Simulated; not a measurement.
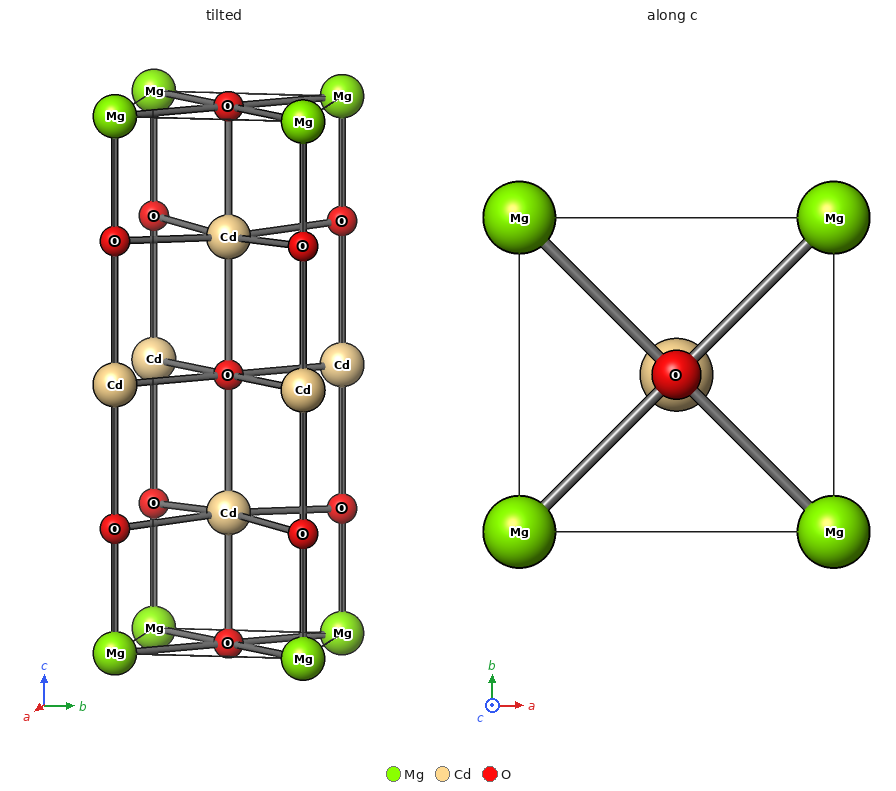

Ball-and-stick drawing of the structure, looking slightly off an axis and along the c axis. The frame is the conventional unit cell; atoms at its boundary are shown with their periodic copies.

MgCd$_{3}$O$_{4}$, space group P4/mmm (No. 123), a = 3.308 Å, b = 3.308 Å, c = 9.330 Å, α = 90.00°, β = 90.00°, γ = 90.00°. The structure was taken from a structure type filled with these elements by a generator (whether the compound takes this form wasn't checked). Earlier steps of the study may have refined or changed the cell and positions. It went into a calculation with the program.

This one geometry was computed with an electronic-structure code (DFT, plane waves, PAW) at three levels of theory: PBEsol, PBE and r2SCAN.

### Which level gives the highest pressure at this volume, and what does that say about its equilibrium volume?

Highest: PBE (0.0 GPa), which points to the largest equilibrium volume. Lowest, with the smallest volume: PBEsol (-5.8 GPa). Levels within 0.5 GPa of each other can't be told apart.

### How does the band gap change with the level of theory?

PBEsol: a metal; PBE: a metal; r2SCAN: a gap of 0.29 eV, indirect.

### Collect the results in a table.

| level | cutoff (eV) | k-mesh of the run's cell | gap (eV) | pressure (GPa) |
| --- | --- | --- | --- | --- |
| PBEsol | 420 | 12×12×4 | metal | -5.8 |
| PBE | 420 | 12×12×4 | metal | 0.0 |
| r2SCAN | 500 | 12×12×4 | 0.29 | -5.1 |

Gaps are taken on the k-mesh, the band path or extra points of each run.

Wall-clock times with 8 atoms in the input: PBE single point, 88 s; PBEsol single point, 99 s; r2SCAN single point, 2.7 min. They ran on one thread of AMD EPYC 7R43 (Zen 3). Launch command: `dft run input.yaml --threads 1 --pin off --max-ram 2560MiB --backend cpu --events-out ev --progress --plain --runs-dir out`. The times give a sense of scale, and aren't a controlled comparison. The hosts were shared with other jobs. The program was a development build.
